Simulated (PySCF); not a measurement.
## Electronic structure of C4H10O3SSi (SMILES O=S(=O)(O)[C@H]1CC[SiH2]C1) in real space

```yaml
atoms:
  - { symbol: O, position_ang: [2.1394, -0.8780, 1.3238] }
  - { symbol: S, position_ang: [1.5631, 0.1475, 0.5129] }
  - { symbol: O, position_ang: [0.9924, 1.2788, 1.1913] }
  - { symbol: O, position_ang: [2.7258, 0.7476, -0.4586] }
  - { symbol: C, position_ang: [0.4561, -0.5118, -0.7449] }
  - { symbol: C, position_ang: [-0.4564, -1.4870, -0.0277] }
  - { symbol: C, position_ang: [-1.2628, -0.6899, 0.9994] }
  - { symbol: Si, position_ang: [-1.5521, 1.0071, 0.1787] }
  - { symbol: C, position_ang: [-0.3208, 0.6812, -1.2467] }
  - { symbol: H, position_ang: [3.1336, 1.5268, -0.0759] }
  - { symbol: H, position_ang: [1.1171, -0.9778, -1.4742] }
  - { symbol: H, position_ang: [-1.1243, -1.9555, -0.7554] }
  - { symbol: H, position_ang: [0.1385, -2.2674, 0.4508] }
  - { symbol: H, position_ang: [-0.6659, -0.5636, 1.9002] }
  - { symbol: H, position_ang: [-2.1678, -1.2261, 1.2783] }
  - { symbol: H, position_ang: [-1.3616, 2.2020, 0.9813] }
  - { symbol: H, position_ang: [-2.9036, 1.0274, -0.4161] }
  - { symbol: H, position_ang: [-0.8170, 0.4383, -2.1864] }
  - { symbol: H, position_ang: [0.3564, 1.5095, -1.4382] }
```

Geometry: GFN2-xTB.

All numbers below come from PBE0/pcSseg-1, SCF density, gas phase, non-relativistic in PySCF.

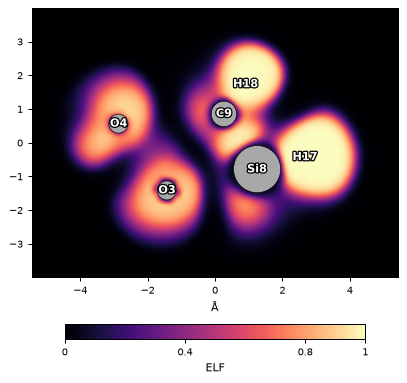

Figure 1. Electron localisation function on the plane of atoms Si8, C9 and H18. Grey discs cover the atomic cores.

What do the fields say about this system?

- Atoms in the plane: O, Si, C and H.
- C–Si (1.91 Å): the ELF peaks at about 0.95 between the atoms; a shared electron pair.
- C–H (1.09 Å): the ELF climbs to about 1 towards the hydrogen, as it does in any bond to H; a covalent bond by its length.
- The ELF also peaks beside O3 and O4, away from the bonds: lone-pair regions.

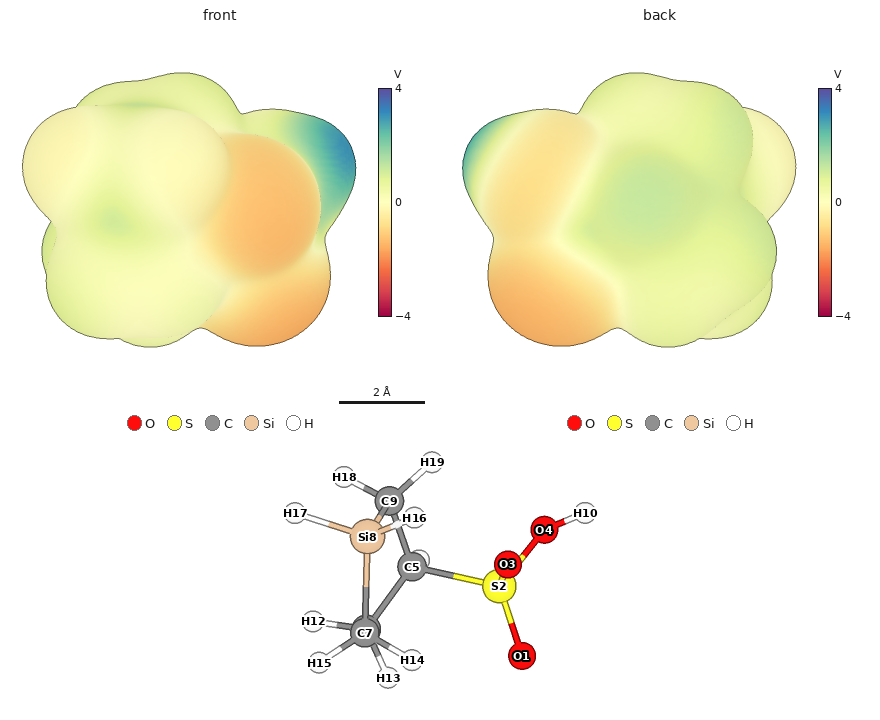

Figure 2. The molecular electrostatic potential painted on the density surface at 0.002 e/bohr³, seen from the front and from behind; the colour scale runs from red (negative) to blue (positive). The bare structure is drawn below in the same view.

Describe the electrostatic potential map.

The most negative region (about −1.5 V) lies over O1, the most positive (about +2.9 V) over H10. O1 is a likely acceptor of a hydrogen bond.

How polar is the molecule by this calculation?

Its dipole moment is 2.59 D.

Timing: the PBE0/pcSseg-1 NMR shielding run behind this (19 atoms in its input) took 55 s on one thread of Arm Neoverse V2, with a peak memory of 1 GiB. The host was shared, so the time is rough.
